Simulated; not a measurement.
# Sn3Pd: candidate structures, part 3 of 3

Which of 2 starting structures gives the lowest energy for Sn3Pd? Each is relaxed alike.

DFT PBE, scalar-relativistic, plane waves, PAW. The steps go on from the part before.

### Step 8. Ranking

What follows sums up all 3 parts.

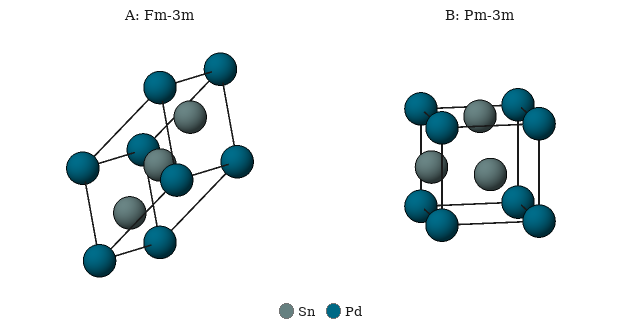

The relaxed structures, one cell each, at one scale.

Formation energies count from the elements, computed with the same settings in runs not shown here.

| candidate | start | space group at the end | atoms | volume (Å³/atom) | energy above the lowest (meV/atom) | gap on the mesh (eV) | formation energy (eV/atom) |
| --- | --- | --- | --- | --- | --- | --- | --- |
| B | Cu3Au (L1_2) type (Pm-3m, No. 221) | Pm-3m | 4 | 23.60 | 0.0 | 0.00 | -0.028 |
| A | BiF3 (D0_3) type (Fm-3m, No. 225) | Fm-3m | 4 | 23.71 | 20.9 | 0.00 | -0.008 |

In words: The lowest is B, in Pm-3m; A follows 21 meV/atom higher. Other structures, not tried here, may lie lower. With -0.03 eV/atom the lowest lies under the elements, which doesn't yet make it stable against other compounds of them.

Run times: 5 timed runs behind this (inputs of 4 atoms) took 2 to 76 s of wall time each (median 38 s), on one thread of Arm Neoverse V1. For example: PBE single point (2 runs), 2 to 2.1 s each; PBE cell relaxation (2 runs), 54 to 76 s each. The times give a sense of scale, and aren't a controlled comparison. The hosts were shared, and the program was a development build.
